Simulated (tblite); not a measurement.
**CH4ClFSi (SMILES FC([SiH3])Cl): GFN1-xTB**

Aim: the energy change on altering one bond length of CH4ClFSi at GFN1-xTB, from 2 runs. 

The calculation is run with tblite 0.8.0.

32 further runs of the same task are left out: 32 set aside as unsound or not needed.

### 1 The molecule

CH4ClFSi has 8 atoms, charge 0, and is taken as a singlet. SMILES: `FC([SiH3])Cl`. Geometry: relaxed at GFN2-xTB.

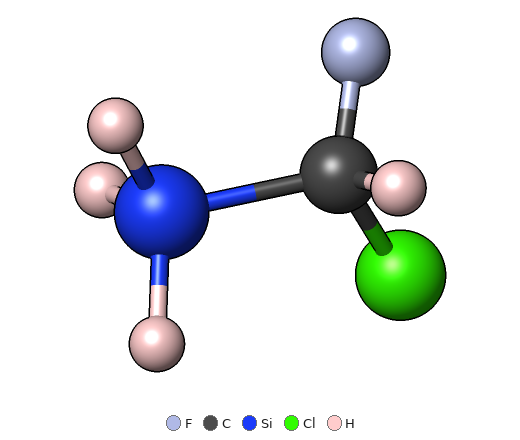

Viewed from a chosen angle; fluorine light blue, carbon dark grey, silicon blue, chlorine green, hydrogen pink.

### 2 Energy and forces at GFN1-xTB

File calc.py:

```python
import json
import numpy as np
from tblite.interface import Calculator

symbols = ["F", "C", "Si", "Cl", "H", "H", "H", "H"]
numbers = np.array([9, 6, 14, 17, 1, 1, 1, 1])
positions = np.array([
    [-1.532900, 1.132800, 0.103170],
    [-0.438270, 0.620900, -0.532860],
    [0.558320, -0.545270, 0.641320],
    [-1.004840, -0.332830, -1.933820],
    [0.110070, 1.475890, -0.937770],
    [0.970880, 0.276160, 1.778420],
    [1.690290, -1.014730, -0.150810],
    [-0.353550, -1.612920, 1.032350],
]) / 0.5291772

calc = Calculator("GFN1-xTB", numbers, positions, charge=0, uhf=0)
calc.set("verbosity", 0)
calc.set("accuracy", 0.1)
calc.add("spin-polarization", 1.0)
sp = calc.singlepoint()

print(f"Total energy: {sp.get('energy') * 2625.4996:.8f} kJ/mol")
eps = np.atleast_2d(sp.get("orbital-energies")) * 27.211386
occ = np.atleast_2d(sp.get("orbital-occupations"))
filled = occ.sum(axis=0) if eps.shape[0] == 1 else occ[0]
homo = np.nonzero(filled > 0.5)[0].max()
print("  MO   occupation   energy/eV")
for i in range(max(0, homo - 4), min(eps.shape[1], homo + 5)):
    print(f"{i + 1:4d} {filled[i]:10.4f} {eps[0, i]:12.4f}")
mu = sp.get("dipole") * 2.541746
print(f"dipole: {np.linalg.norm(mu):.4f} D, components " + " ".join(f"{c:.4f}" for c in mu))
q = sp.get("charges")
g = sp.get("gradient")
print("atom     charge      dE/dx        dE/dy        dE/dz   (Eh/bohr)")
for i, s in enumerate(symbols):
    print(f"{s:<2}{i + 1:<3} {q[i]:9.4f} {g[i, 0]:12.7f} {g[i, 1]:12.7f} {g[i, 2]:12.7f}")
print(f"gradient norm {np.linalg.norm(g):.6f} Eh/bohr")
out = {k: np.asarray(sp.get(k)).tolist() for k in ("energy", "gradient", "charges", "dipole", "orbital-energies", "orbital-occupations")}
out.update(symbols=symbols, positions=(positions * 0.529177210903).tolist())
json.dump(out, open("results.json", "w"))
```

Launch:

```console
$ python calc.py
```

Output:

```text
Total energy: -40723.74588882 kJ/mol
  MO   occupation   energy/eV
   9     1.0000     -13.4688
  10     1.0000     -13.3531
  11     1.0000     -13.2657
  12     1.0000     -12.7988
  13     1.0000     -11.8927
  14     0.0000      -6.2628
  15     0.0000      -5.8091
  16     0.0000      -5.4343
  17     0.0000      -5.2722
dipole: 2.2626 D, components 2.2024 -0.0599 0.5154
atom     charge      dE/dx        dE/dy        dE/dz   (Eh/bohr)
F 1     -0.2654    0.0041315   -0.0022636   -0.0036154
C 2      0.2167   -0.0085802    0.0033492   -0.0039555
Si3      0.2858    0.0080058   -0.0027508    0.0071037
Cl4     -0.1128   -0.0019874    0.0041128   -0.0012699
H 5      0.0414    0.0007536   -0.0058998    0.0038840
H 6     -0.0553   -0.0003850    0.0039884    0.0013566
H 7     -0.0618    0.0016964    0.0005137   -0.0033880
H 8     -0.0485   -0.0036347   -0.0010498   -0.0001154
gradient norm 0.019433 Eh/bohr
```

Run time: 0.22 s. Hardware: 1 thread of Intel Xeon at 2.70GHz, shared host.

### 3 The distorted shape, same level

File molecule.xyz:

```xyz
8

F     -1.615166     1.004528     0.163918
C     -0.520536     0.492628    -0.472112
Si     0.476054    -0.673542     0.702068
Cl    -1.087106    -0.461102    -1.873072
H      0.110070     1.475890    -0.937770
H      0.888614     0.147888     1.839168
H      1.608024    -1.143002    -0.090062
H     -0.435816    -1.741192     1.093098
```

File script.py:

```python
import json
import numpy as np
from ase.io import read
from tblite.ase import TBLite
from ase.units import Hartree
from ase.units import Debye

mol = read("molecule.xyz")
start = mol.get_positions()

mol.calc = TBLite(method="GFN1-xTB", accuracy=0.1, spin_polarization=1.0, verbosity=0)
print(f"E: {mol.get_potential_energy() / Hartree:.6f} Eh")
print(f"Dipole: {np.linalg.norm(mol.get_dipole_moment()) / Debye:.4f} D")
for a, q in zip(mol, mol.get_charges()):
    print(f"{a.symbol}{a.index + 1} {q:+.4f}")
print("Forces (eV/angstrom):")
for a, F in zip(mol, mol.get_forces()):
    print(f"{a.symbol:<2} {F[0]:11.6f} {F[1]:11.6f} {F[2]:11.6f}")
json.dump(dict(energy=mol.get_potential_energy(), forces=mol.get_forces().tolist(), dipole=mol.get_dipole_moment().tolist(), charges=mol.get_charges().tolist(),
               symbols=mol.get_chemical_symbols(), start=start.tolist(), final=mol.positions.tolist()), open("results.json", "w"))
```

Launch:

```console
$ python script.py
```

Output:

```text
E: -15.501381 Eh
Dipole: 2.1666 D
F1 -0.2613
C2 +0.2251
Si3 +0.2848
Cl4 -0.1095
H5 +0.0269
H6 -0.0555
H7 -0.0620
H8 -0.0484
Forces (eV/angstrom):
F     0.060120    0.123203   -0.011369
C     1.684910    2.058284   -0.844279
Si   -0.367057    0.249524   -0.421405
Cl    0.152286   -0.086736    0.138891
H    -1.631452   -2.185819    1.046398
H     0.014593   -0.203863   -0.075623
H    -0.093501   -0.022558    0.172339
H     0.180101    0.067965   -0.004953
```

Run time: 1.5 s. Hardware: 1 thread of Intel Xeon at 2.70GHz, shared host.

### 4 Outcome

At GFN1-xTB:

```
                                                         quantity         value
                                        first shape: total energy  -15.51086 Eh
                                       first shape: dipole moment        2.26 D
                                         first shape: HOMO energy     -11.89 eV
                                         first shape: LUMO energy      -6.26 eV
                                       first shape: HOMO–LUMO gap       5.63 eV
                            first shape: largest force on an atom    0.568 eV/Å
                                    distorted shape: total energy  -15.50138 Eh
                                   distorted shape: dipole moment        2.17 D
                        distorted shape: largest force on an atom    2.921 eV/Å
energy change with the C2–H5 bond stretched from 1.093 to 1.257 Å      0.258 eV
```

What this shows: With the C2–H5 bond stretched from 1.093 to 1.257 Å the energy rises by 0.26 eV (5.9 kcal/mol). The first shape isn't relaxed at this level, so the change isn't measured from a minimum. The largest force (first shape) is 0.57 eV/Å: the shape isn't a stationary point for this species at this level.
